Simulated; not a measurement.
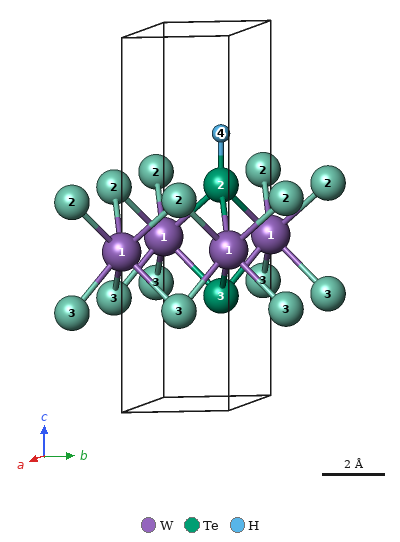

*The structure as given in the input (ball-and-stick view of the cell of the calculation, with the vacuum cut short, seen slightly off an axis; neighbours outside the cell are drawn fainter; atoms are numbered from 1 in the order of the input). An atom can appear more than once, as a periodic image.*

Near neighbours in the periodic cell (some may lie outside the picture): W has 6 Te at 2.73 Å; Te has 1 H at 1.70 Å and 3 W at 2.73 Å; Te has 3 W at 2.73 Å; H has 1 Te at 1.70 Å.

WTe2H: geometry relaxation (part 1 of 3)

- system: WTe2H (slab, 4 atoms in the cell)
- method: DFT PBE+D3(BJ), scalar-relativistic, plane waves, PAW, PAW set soft_1, spin-polarised

The input holds or restrains some coordinates. Forces given for the steps count only the free coordinates. Figures and captions count atoms from 1; the log counts them from 0 in places.

### Input file
```yaml
crystal:
  lattice:
    - [3.5098376592, 0.0, 0.0]
    - [-1.7549188296, 3.039608576, 0.0]
    - [0.0, 0.0, 19.1482054656]
  atoms:
    - { symbol: W, position: [0.0, 0.0, 0.3041591936] }
    - { symbol: Te, position: [0.3333333333, 0.6666666667, 0.399421527] }
    - { symbol: Te, position: [0.3333333333, 0.6666666667, 0.2088968602] }
    - { symbol: H, position: [0.3333333333, 0.6666666667, 0.4882026925], spin: 1.0 }
basis:
  ecutwfc: 420
kpoints:
  mp_grid: { grid: [9, 9, 1] }
hamiltonian:
  xc: pbe
  pseudopotentials: { kind: paw, paw: { folder: soft_1 } }
  dispersion: d3bj
scf:
  occupations: { method: gaussian, width: 0.05 }
output:
  forces: true
  eigenvalues: true
  populations: true
  write_density: true
  write_potential: true
  elf: true
  volumetric_format: npy
magnetization:
  spin_polarized: true
relax:
  adjacent_minimum: "off"
  f_tol: 0.025
  max_steps: 30
  constraints: [{ sites: [0, 2] }, { sites: [3], fix: xy }]
efield:
  axis: 3
  dipole_correction: true
  ramp_width: 0.04
```

Machine: 1 thread of Arm Neoverse V1, 24 GiB of memory available, shared host.

Run as:
```bash
dft run input.yaml --threads 1 --pin off --max-ram 3072MiB --backend cpu --events-out ev --progress --plain --runs-dir out
```

### Log
```
Engine: dft, aarch64-unknown-linux-gnu
Pseudopotentials: kind: paw
Pseudopotential: W, paw, valence charge 14, recommended cutoff 420 eV (normal), [file]
Pseudopotential: Te, paw, valence charge 16, recommended cutoff 420 eV (normal), [file]
Pseudopotential: H, paw, valence charge 1, recommended cutoff 420 eV (normal), [file]
Functional definition: PBE
  parameter kappa = 0.804
  parameter beta = 0.06672455060314922
  exchange = pbe_x(kappa = kappa, mu = beta*pi^2/3)
  correlation = pbe_c(beta = beta)
Crystal: 4 atoms, lattice volume = 204.283 Å³
Basis set: ecut = 420 eV, 3969 PW (Γ), exchange–correlation on 48×48×256 points (8 copies of the dense FFT grid, shifted against one another)
Bands: 29, of which v1, the nominal top of the filled ones, is band 24 counted from 1 (23 counted from 0)
Symmetry: 6 space group operations
k-points: 12 of 81 (time reversal used)
Non-local potential: W, projectors of the file, l = 0: 3, l = 1: 2, l = 2: 2, l = 3: 1
Non-local potential: Te, projectors of the file, l = 0: 2, l = 1: 2, l = 2: 2, l = 3: 1
Non-local potential: H, projectors of the file, l = 0: 2, l = 1: 1
PAW form: soft (Blöchl's): semilocal exchange-correlation on the pseudo side does not see the compensation charge
PAW one-centre angular grid: W, 590 points (default); XC on 64 Gauss nodes
PAW one-centre angular grid: Te, 590 points (default); XC on 64 Gauss nodes
PAW one-centre angular grid: H, 110 points (default); XC on 64 Gauss nodes
Initial density: superposition of atomic densities (neutral atoms: chi_scale 0, normalization atom)
Starting moments: Σ|m| = 1 μB on 1 of 4 sites
Initial wavefunctions: pseudopotential atomic-orbital guess
Functional: x = pbe(κ = 0.804, μ = 0.2195149727645171), c = pbe(β = 0.06672455060314922)
SCF iter   1: F=—  HF=-24361.152270 eV  |F-HF|=—  |Δ(HF+E_count)|=         —  Δρ=1.49e-2 (↑1.35e-2 ↓1.49e-2)  dr2=5.03e0  dr2_m=1.41e-1  M=0.603 μB ∫|m|=0.703 μB  β_m=0.30  ethr=3.10e-3  p=-0.000 e·Å  D=-3.41e-6 V/Å  ΔV_dip=0.00 eV  dr2_dipole=2.52e-1  V_vac-E_F(+/−)=4.82/4.82 eV  ⟨swp⟩=10.2  Hψ=3795  notcnv=0
efield: sawtooth ramp at fractional position 0.8285 (placed from the atoms, in the widest stretch of the axis that holds none; the zero of the levels goes with the place), width 0.0400; the density the first Hamiltonian is built on has a dipole p = -0.000 e·Å; the dipole correction subtracts the counter field D = -3.41e-6 V/Å, which shifts the + side's vacuum level by +0.00 eV against the − side's; the planar-averaged density in the ramp window peaks in size at 2.3e-6 e/Å³
preconditioner: auto → LDOS  [metal: Δε(μ)=0.044 eV  Ē_g=7.909 eV  σ=0.050 eV  W_gap=0.43  n_scr=30 (ndim 8)  ℏωp=11.3 eV  f_vac=0.575  D(μ)=2.96/eV (n_scr^D=8)]
spin=Collinear: LDOS preconditioning applied to the charge; magnetization (m = ρ↑ − ρ↓) channel mixes plain (no charge-response kernel on spin).
SCF iter   2: F=—  HF=-24361.044903 eV  |F-HF|=—  |Δ(HF+E_count)|=   1.07e-1  Δρ=1.20e-2 (↑9.49e-3 ↓1.20e-2)  dr2=2.24e0  dr2_m=1.00e-1  M=0.584 μB ∫|m|=0.662 μB  β_m=0.30  ethr=3.10e-3  p=-0.006 e·Å  D=-5.23e-3 V/Å  ΔV_dip=0.10 eV  dr2_dipole=1.91e-1  V_vac-E_F(+/−)=4.46/4.36 eV  ⟨swp⟩=2.5  Hψ=1060  notcnv=0  defer=24  κ⁻¹=1.0e0(r=1)
preconditioner: auto → Resta (q_TF=auto, 2.136 Å⁻¹)  ε∞=3.1  [insulator: Δε(μ)=0.075 eV  Ē_g=7.849 eV  σ=0.050 eV  W_gap=0.62  n_scr=30 (ndim 8)  ℏωp=11.3 eV  f_vac=0.576  D(μ)=2.44/eV (n_scr^D=8)  ε∞_Penn≈3.1  vacuum switching on, ρ_ref=4.5e-3 e/Å³]
spin=Collinear: Resta preconditioning applied to the charge; magnetization (m = ρ↑ − ρ↓) channel mixes plain (no charge-response kernel on spin).
SCF iter   3: F=—  HF=-24360.913206 eV  |F-HF|=—  |Δ(HF+E_count)|=   1.32e-1  Δρ=7.89e-3 (↑4.91e-3 ↓7.89e-3)  dr2=1.38e-1  dr2_m=6.15e-2  M=0.631 μB ∫|m|=0.684 μB  β_m=0.30  ethr=3.10e-3  p=0.033 e·Å  D=2.92e-2 V/Å  ΔV_dip=-0.56 eV  dr2_dipole=3.06e-2  V_vac-E_F(+/−)=3.55/4.11 eV  ⟨swp⟩=3.1  Hψ=1002  notcnv=0  defer=24  κ⁻¹=5.0e-2(r=2)
SCF iter   4: F=—  HF=-24360.966790 eV  |F-HF|=—  |Δ(HF+E_count)|=   5.36e-2  Δρ=6.27e-3 (↑4.23e-3 ↓6.27e-3)  dr2=4.54e-2  dr2_m=4.24e-2  M=0.525 μB ∫|m|=0.586 μB  β_m=0.30  ethr=2.94e-4  p=0.015 e·Å  D=1.30e-2 V/Å  ΔV_dip=-0.25 eV  dr2_dipole=2.10e-3  V_vac-E_F(+/−)=3.65/3.89 eV  ⟨swp⟩=2.5  Hψ=1091  notcnv=0  defer=24  κ⁻¹=3.4e-3(r=3)
SCF iter   5: F=—  HF=-24361.002726 eV  |F-HF|=—  |Δ(HF+E_count)|=   3.59e-2  Δρ=4.33e-3 (↑3.80e-3 ↓4.33e-3)  dr2=6.26e-3  dr2_m=2.98e-2  M=0.473 μB ∫|m|=0.532 μB  β_m=0.30  ethr=9.65e-5  p=0.022 e·Å  D=1.95e-2 V/Å  ΔV_dip=-0.37 eV  dr2_dipole=1.78e-4  V_vac-E_F(+/−)=3.51/3.88 eV  ⟨swp⟩=2.2  Hψ=1013  notcnv=0  defer=24  κ⁻¹=5.6e-4(r=4)
SCF iter   6: F=—  HF=-24361.027663 eV  |F-HF|=—  |Δ(HF+E_count)|=   2.49e-2  Δρ=3.40e-3 (↑3.40e-3 ↓3.27e-3)  dr2=1.52e-3  dr2_m=2.05e-2  M=0.429 μB ∫|m|=0.487 μB  β_m=0.30  ethr=1.33e-5  p=0.020 e·Å  D=1.81e-2 V/Å  ΔV_dip=-0.35 eV  dr2_dipole=7.22e-5  V_vac-E_F(+/−)=3.47/3.82 eV  ⟨swp⟩=2.0  Hψ=963  notcnv=0  defer=24  κ⁻¹=2.2e-4(r=5)
SCF iter   7: F=—  HF=-24361.043751 eV  |F-HF|=—  |Δ(HF+E_count)|=   1.61e-2  Δρ=2.73e-3 (↑2.73e-3 ↓2.67e-3)  dr2=3.50e-4  dr2_m=1.36e-2  M=0.404 μB ∫|m|=0.459 μB  β_m=0.30  ethr=3.24e-6  p=0.021 e·Å  D=1.84e-2 V/Å  ΔV_dip=-0.35 eV  dr2_dipole=1.48e-7  V_vac-E_F(+/−)=3.45/3.80 eV  ⟨swp⟩=2.5  Hψ=973  notcnv=0  defer=24  κ⁻¹=8.3e-6(r=6)
SCF iter   8: F=—  HF=-24361.054292 eV  |F-HF|=—  |Δ(HF+E_count)|=   1.05e-2  Δρ=2.22e-3 (↑2.13e-3 ↓2.22e-3)  dr2=1.44e-4  dr2_m=8.83e-3  M=0.389 μB ∫|m|=0.440 μB  β_m=1.20  ethr=7.45e-7  p=0.020 e·Å  D=1.81e-2 V/Å  ΔV_dip=-0.35 eV  dr2_dipole=1.92e-5  V_vac-E_F(+/−)=3.47/3.81 eV  ⟨swp⟩=3.0  Hψ=1366  notcnv=0  defer=24
Mixer restart at iter 8: flushing history
spin-set hold released at iteration 8 (site moments contracting): the magnetisation degrees of freedom join the quasi-Newton model from the next iteration; the mixer history was flushed
SCF iter   9: F=—  HF=-24361.071833 eV  |F-HF|=—  |Δ(HF+E_count)|=   1.75e-2  Δρ=6.94e-4 (↑6.94e-4 ↓6.44e-4)  dr2=2.90e-4  dr2_m=8.01e-4  M=0.343 μB ∫|m|=0.379 μB  β_m=1.20  ethr=3.07e-7  p=0.020 e·Å  D=1.75e-2 V/Å  ΔV_dip=-0.34 eV  dr2_dipole=2.44e-5  V_vac-E_F(+/−)=3.50/3.83 eV  ⟨swp⟩=4.3  Hψ=1689  notcnv=0  defer=24  κ⁻¹=1.0e0(r=1)
density mixer auto → broyden: gapped, with many states about μ (density of states about μ 0.93 of a free-electron gas's, 30 screened modes)
SCF iter  10: F=—  HF=-24361.074270 eV  |F-HF|=—  |Δ(HF+E_count)|=   2.44e-3  Δρ=1.83e-4 (↑1.83e-4 ↓1.49e-4)  dr2=1.25e-4  dr2_m=2.50e-5  M=0.332 μB ∫|m|=0.357 μB  β_m=1.20  ethr=3.07e-7  p=0.021 e·Å  D=1.83e-2 V/Å  ΔV_dip=-0.35 eV  dr2_dipole=4.05e-5  V_vac-E_F(+/−)=3.51/3.86 eV  ⟨swp⟩=3.6  Hψ=1732  notcnv=0  defer=24  κ⁻¹=1.7e-1(r=2)
SCF iter  11: F=—  HF=-24361.074730 eV  |F-HF|=—  |Δ(HF+E_count)|=   4.60e-4  Δρ=1.17e-4 (↑1.17e-4 ↓9.16e-5)  dr2=5.41e-5  dr2_m=1.92e-6  M=0.331 μB ∫|m|=0.354 μB  β_m=1.20  ethr=2.66e-7  p=0.020 e·Å  D=1.76e-2 V/Å  ΔV_dip=-0.34 eV  dr2_dipole=1.65e-6  V_vac-E_F(+/−)=3.52/3.85 eV  ⟨swp⟩=2.0  Hψ=895  notcnv=0  defer=24  κ⁻¹=1.3e-2(r=3)
SCF iter  12: F=—  HF=-24361.075107 eV  |F-HF|=—  |Δ(HF+E_count)|=   3.77e-4  Δρ=6.88e-5 (↑6.38e-5 ↓6.88e-5)  dr2=1.88e-5  dr2_m=4.60e-8  M=0.330 μB ∫|m|=0.353 μB  β_m=1.20  ethr=1.15e-7  p=0.020 e·Å  D=1.77e-2 V/Å  ΔV_dip=-0.34 eV  dr2_dipole=7.21e-7  V_vac-E_F(+/−)=3.52/3.85 eV  ⟨swp⟩=2.0  Hψ=888  notcnv=0  defer=24  κ⁻¹=1.2e-3(r=4)
SCF iter  13: F=—  HF=-24361.075355 eV  |F-HF|=—  |Δ(HF+E_count)|=   2.49e-4  Δρ=1.73e-5 (↑1.65e-5 ↓1.73e-5)  dr2=1.49e-6  dr2_m=2.36e-8  M=0.330 μB ∫|m|=0.353 μB  β_m=1.20  ethr=3.32e-8  p=0.020 e·Å  D=1.74e-2 V/Å  ΔV_dip=-0.33 eV  dr2_dipole=1.38e-9  V_vac-E_F(+/−)=3.52/3.85 eV  ⟨swp⟩=20.5  Hψ=6621  notcnv=0  κ⁻¹=1.8e-4(r=5)
SCF iter  14: F=-24361.075358 eV  HF=-24361.075357 eV  |F-HF|=1.19e-6  |Δ(HF+E_count)|=   1.90e-6  Δρ=7.00e-6 (↑7.00e-6 ↓6.67e-6)  dr2=3.47e-7  dr2_m=4.51e-9  M=0.330 μB ∫|m|=0.353 μB  ethr=3.16e-9  p=0.020 e·Å  D=1.74e-2 V/Å  ΔV_dip=-0.33 eV  dr2_dipole=9.44e-10  V_vac-E_F(+/−)=3.52/3.85 eV  ⟨swp⟩=12.2  Hψ=5232  notcnv=0
SCF 1 converged in 14 iterations: F = -24361.075358 eV  dr2 = 3.47e-7
  greatest PAW one-centre occupation: 0.999 electrons in one spin orbital (limit 2), on the W atom at site 0 (counted from 0), in its partial waves of l = 0
relax step   1: F+E_penalty+E_count = -24361.07535834 eV  Δ(F+E_penalty+E_count) = +0.000e0 eV  max|allowed force component| = 9.873e-1 eV/Å  Δτ_max = 0.0000 Å  (14 SCF iters, dr2 threshold 1.56e-5 eV, accepted)
Initial density: handed on by an earlier stage of this run
Starting moments: Σ|m| = 1 μB on 1 of 4 sites; this step starts from the density that it was given
Initial wavefunctions: those handed on with the density
iter 1 solved again at ethr=2.11e-4 eV; its pass at ethr=3.10e-3 eV (dr2=9.92e-2 eV) is discarded
```

Run time: the PBE+D3(BJ) relaxation behind this (4 atoms in its input) took 1.9 min on one thread of Arm Neoverse V1. The machine was shared, and the program was a development build.
